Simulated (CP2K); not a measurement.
# SiN2H5OF (SMILES N[Si](N)(O)F) at PBE/DZVP-MOLOPT-SR-GTH (core potential)

Aim: the vertical singlet–triplet gap of SiN2H5OF at PBE/DZVP-MOLOPT-SR-GTH (core potential), from 2 runs. 

The calculation is run with CP2K 2026.2.

1 further run of the same task is left out (set aside as unsound or not needed).

## (1) The molecule

SiN2H5OF: 10 atoms, total charge 0, spin state singlet. As SMILES, `N[Si](N)(O)F`. Geometry: relaxed at PBE0-D4/def2-TZVP. This is one conformer, not always the lowest.

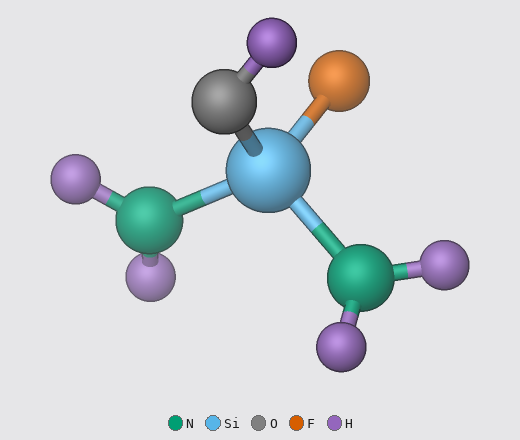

Viewed from a chosen angle; nitrogen teal, silicon blue, oxygen grey, fluorine orange, hydrogen purple.

## (2) A single-point energy at PBE/DZVP-MOLOPT-SR-GTH (core potential)

Contents of calc.inp:

```
&GLOBAL
    PROJECT calc
    RUN_TYPE ENERGY
    PRINT_LEVEL MEDIUM
&END GLOBAL

&FORCE_EVAL
    METHOD Quickstep
    &DFT
        BASIS_SET_FILE_NAME BASIS_MOLOPT
        POTENTIAL_FILE_NAME GTH_POTENTIALS
        &QS
            METHOD GPW
            EPS_DEFAULT 1.0E-10
        &END QS
        # real-space grids
        &MGRID
            CUTOFF 400
            REL_CUTOFF 50
            NGRIDS 4
        &END MGRID
        # no periodic images
        &POISSON
            PERIODIC NONE
            POISSON_SOLVER MULTIPOLE
        &END POISSON
        &SCF
            SCF_GUESS ATOMIC
            EPS_SCF 1.0E-06
            MAX_SCF 80
            ADDED_MOS 3
            &DIAGONALIZATION
                ALGORITHM STANDARD
            &END DIAGONALIZATION
            &MIXING
                METHOD BROYDEN_MIXING
                ALPHA 0.3
                NBUFFER 8
            &END MIXING
        &END SCF
        &XC
            &XC_FUNCTIONAL PBE
            &END XC_FUNCTIONAL
        &END XC
        &PRINT
            &MOMENTS
                PERIODIC F
                REFERENCE COM
                MAX_MOMENT 1
            &END MOMENTS
            &MO ON
                ENERGIES T
                OCCUPATION_NUMBERS T
                NDIGITS 6
                &EACH
                    QS_SCF 0
                &END EACH
                ADD_LAST NUMERIC
            &END MO
            &HIRSHFELD OFF
            &END HIRSHFELD
        &END PRINT
    &END DFT
    &SUBSYS
        # box in angstrom
        &CELL
            ABC 10.4 11.3 10.5
            PERIODIC NONE
        &END CELL
        &COORD
            N     -0.415800     1.495400    -0.024800
            Si     0.063400    -0.096400    -0.298300
            N     -0.488700    -1.065100     0.977800
            O      1.671000     0.022600    -0.585100
            F     -0.553900    -0.827100    -1.586600
            H     -1.328300     1.723100     0.327300
            H      0.046600     2.272000    -0.464100
            H     -0.741200    -2.027100     0.831100
            H     -0.238900    -0.873700     1.932500
            H      2.068800    -0.674900    -1.106900
        &END COORD
        &TOPOLOGY
            &CENTER_COORDINATES
            &END CENTER_COORDINATES
        &END TOPOLOGY
        &KIND N
            BASIS_SET DZVP-MOLOPT-SR-GTH-q5
            POTENTIAL GTH-PBE-q5
        &END KIND
        &KIND Si
            BASIS_SET DZVP-MOLOPT-SR-GTH-q4
            POTENTIAL GTH-PBE-q4
        &END KIND
        &KIND O
            BASIS_SET DZVP-MOLOPT-SR-GTH-q6
            POTENTIAL GTH-PBE-q6
        &END KIND
        &KIND F
            BASIS_SET DZVP-MOLOPT-SR-GTH-q7
            POTENTIAL GTH-PBE-q7
        &END KIND
        &KIND H
            BASIS_SET DZVP-MOLOPT-SR-GTH-q1
            POTENTIAL GTH-PBE-q1
        &END KIND
    &END SUBSYS
&END FORCE_EVAL
```

The run is started by

```console
$ OMP_NUM_THREADS=1 cp2k.psmp -i calc.inp -o calc.out
```

Standard output:

```text
CP2K| version string:                                       CP2K version 2026.2
[...]
 GLOBAL| Method name                                                        CP2K
[...]
 GLOBAL| Run type                                                         ENERGY
[...]
 DFT| Spin restricted Kohn-Sham (RKS) calculation                            RKS
 DFT| Multiplicity                                                             1
[...]
 DFT| Charge                                                                   0
[...]
 FUNCTIONAL| PBE:
 QS| Method:                                                                 GPW
[...]
 QS| Density cutoff [a.u.]:                                                200.0
[...]
 QS| Relative density cutoff [a.u.]:                                        25.0
[...]
                             - Atoms:                                         10
[...]
                             - Spherical basis functions:                     90
[...]
 Number of electrons:                                                         32
[...]
     1 NoMix/Diag. 0.30E+00    2.8     1.44806967       -66.5915167688 -6.66E+01
[...]
    20 Broy./Diag. 0.30E+00    3.1     0.00000074       -67.2370232980  2.95E-06
  *** SCF run converged in    20 steps ***
[...]
  Overlap energy of the core charge distribution:               0.00000053315667
  Self energy of the core charge distribution:               -172.85023970334049
  Core Hamiltonian energy:                                     49.94642643874160
  Hartree energy:                                              72.12212458958476
  Exchange-correlation energy:                                -16.45533515611085
  Total energy:                                               -67.23702329796829
[...]
                     Mulliken Population Analysis
 #  Atom  Element  Kind  Atomic population                           Net charge
       1     N        1          5.241702                             -0.241702
       2     Si       2          3.366721                              0.633279
       3     N        1          5.256277                             -0.256277
       4     O        3          6.381926                             -0.381926
       5     F        4          7.342225                             -0.342225
       6     H        5          0.890364                              0.109636
       7     H        5          0.887730                              0.112270
       8     H        5          0.890633                              0.109367
       9     H        5          0.890845                              0.109155
      10     H        5          0.851576                              0.148424
 # Total charge                             32.000000                  0.000000
[...]
  Dipole moment [Debye]
    X= -0.1886362E-01 Y= -0.2478082E+00 Z=  0.1071277E+01  Total=      1.0997272
 ENERGY| Total FORCE_EVAL ( QS ) energy [hartree]            -67.237023297968292
[...]
```

It took 69 s on 1 thread of Intel Xeon at 2.70GHz, shared host; peak memory 1.6 GiB.

## (3) The triplet

Contents of molecule.xyz:

```xyz
10

N     -0.415800     1.495400    -0.024800
Si     0.063400    -0.096400    -0.298300
N     -0.488700    -1.065100     0.977800
O      1.671000     0.022600    -0.585100
F     -0.553900    -0.827100    -1.586600
H     -1.328300     1.723100     0.327300
H      0.046600     2.272000    -0.464100
H     -0.741200    -2.027100     0.831100
H     -0.238900    -0.873700     1.932500
H      2.068800    -0.674900    -1.106900
```

Contents of job.inp:

```
&global
  project_name job
  run_type ENERGY
  print_level MEDIUM
&end
&force_eval
  method Quickstep
  &dft
    basis_set_file_name BASIS_MOLOPT
    potential_file_name GTH_POTENTIALS
    multiplicity 3
    lsd T
    # Quickstep
    &qs
      method GPW
      eps_default 1.0E-10
    &end
    &mgrid
      cutoff 400
      rel_cutoff 50
      ngrids 4
    &end
    &poisson
      periodic NONE
      poisson_solver MULTIPOLE
    &end
    # SCF settings
    &scf
      scf_guess ATOMIC
      eps_scf 1.0E-05
      max_scf 40
      &ot
        minimizer DIIS
        preconditioner FULL_ALL
      &end
      &outer_scf
        eps_scf 1.0E-05
        max_scf 2
      &end
    &end
    # exchange and correlation
    &xc
      &xc_functional PBE
      &end
    &end
    # extra output
    &print
      &moments
        periodic F
        reference COM
        max_moment 1
      &end
      &mo_cubes
        nlumo 2
        nhomo -1
        write_cube F
      &end
      &hirshfeld OFF
      &end
    &end
  &end
  # structure
  &subsys
    # vacuum box
    &cell
      abc 10.4 11.3 10.5
      periodic NONE
    &end
    &topology
      coord_file_name molecule.xyz
      coord_file_format XYZ
      &center_coordinates
      &end
    &end
    &kind N
      basis_set DZVP-MOLOPT-SR-GTH-q5
      potential GTH-PBE-q5
    &end
    &kind Si
      basis_set DZVP-MOLOPT-SR-GTH-q4
      potential GTH-PBE-q4
    &end
    &kind O
      basis_set DZVP-MOLOPT-SR-GTH-q6
      potential GTH-PBE-q6
    &end
    &kind F
      basis_set DZVP-MOLOPT-SR-GTH-q7
      potential GTH-PBE-q7
    &end
    &kind H
      basis_set DZVP-MOLOPT-SR-GTH-q1
      potential GTH-PBE-q1
    &end
  &end
&end
```

The run is started by

```console
$ OMP_NUM_THREADS=1 cp2k.psmp job.inp > job.out
```

Standard output:

```text
CP2K| version string:                                       CP2K version 2026.2
[...]
 GLOBAL| Method name                                                        CP2K
[...]
 GLOBAL| Run type                                                         ENERGY
[...]
 DFT| Spin unrestricted (spin-polarized) Kohn-Sham calculation               UKS
 DFT| Multiplicity                                                             3
[...]
 DFT| Charge                                                                   0
[...]
 FUNCTIONAL| PBE:
 QS| Method:                                                                 GPW
[...]
 QS| Density cutoff [a.u.]:                                                200.0
[...]
 QS| Relative density cutoff [a.u.]:                                        25.0
[...]
                             - Atoms:                                         10
[...]
                             - Spherical basis functions:                     90
[...]
 Number of electrons:                                                         17
[...]
     1 OT DIIS     0.15E+00    4.2     0.09779235       -63.7950936922 -6.38E+01
[...]
    10 OT DIIS     0.15E+00    4.8     0.00000854       -66.9377050024 -3.04E-07
  *** SCF run converged in    10 steps ***
[...]
  Overlap energy of the core charge distribution:               0.00000053315667
  Self energy of the core charge distribution:               -172.85023970334049
  Core Hamiltonian energy:                                     50.13894871379403
  Hartree energy:                                              72.17341663245021
  Exchange-correlation energy:                                -16.39983117841258
  Total energy:                                               -66.93770500235215
[...]
                     Mulliken Population Analysis
 #  Atom  Element  Kind  Atomic population (alpha,beta) Net charge  Spin moment
       1     N        1         2.709590     2.374945    -0.084535     0.334645
       2     Si       2         2.411667     1.517039     0.071294     0.894629
       3     N        1         2.745628     2.320814    -0.066441     0.424814
       4     O        3         3.193949     3.016202    -0.210151     0.177747
       5     F        4         3.644633     3.646621    -0.291254    -0.001987
       6     H        5         0.452953     0.433968     0.113079     0.018985
       7     H        5         0.439518     0.436221     0.124261     0.003297
       8     H        5         0.448703     0.432859     0.118438     0.015844
       9     H        5         0.443532     0.435923     0.120545     0.007609
      10     H        5         0.509826     0.385409     0.104765     0.124418
 # Total charge and spin       17.000000    15.000000    -0.000000     2.000000
[...]
  Dipole moment [Debye]
    X= -0.1743922E+01 Y=  0.5036854E+00 Z=  0.2476145E+01  Total=      3.0702208
[...]
 WARNING : did not converge in ot_eigensolver
 number of iterations          299  exceeded maximum
 current gradient / target gradient   3.3772360291563959E-005  /    1.0000000000000001E-005
[...]
 WARNING : did not converge in ot_eigensolver
 number of iterations          299  exceeded maximum
 current gradient / target gradient   3.1964586188209669E-004  /    1.0000000000000001E-005
[...]
 HOMO - LUMO gap [eV] :    0.204726
 ENERGY| Total FORCE_EVAL ( QS ) energy [hartree]            -66.937705002352146
[...]
```

It took 7.5 min on 1 thread of Intel Xeon at 2.70GHz, shared host; peak memory 1.1 GiB.

## (4) Results

At PBE/DZVP-MOLOPT-SR-GTH (core potential):

| quantity | value |
| --- | --- |
| singlet: total energy | -67.23702 Eh |
| singlet: dipole moment | 1.10 D |
| singlet: HOMO energy | -6.27 eV |
| singlet: LUMO energy | 1.91 eV |
| singlet: HOMO–LUMO gap | 8.19 eV |
| triplet: total energy | -66.93771 Eh |
| triplet: dipole moment | 3.07 D |
| triplet: ⟨S²⟩ | 2.005 |
| vertical energy of the triplet above the singlet | 8.145 eV |

**Reading.** At this shape the triplet lies 8.14 eV (786 kJ/mol) above the singlet.
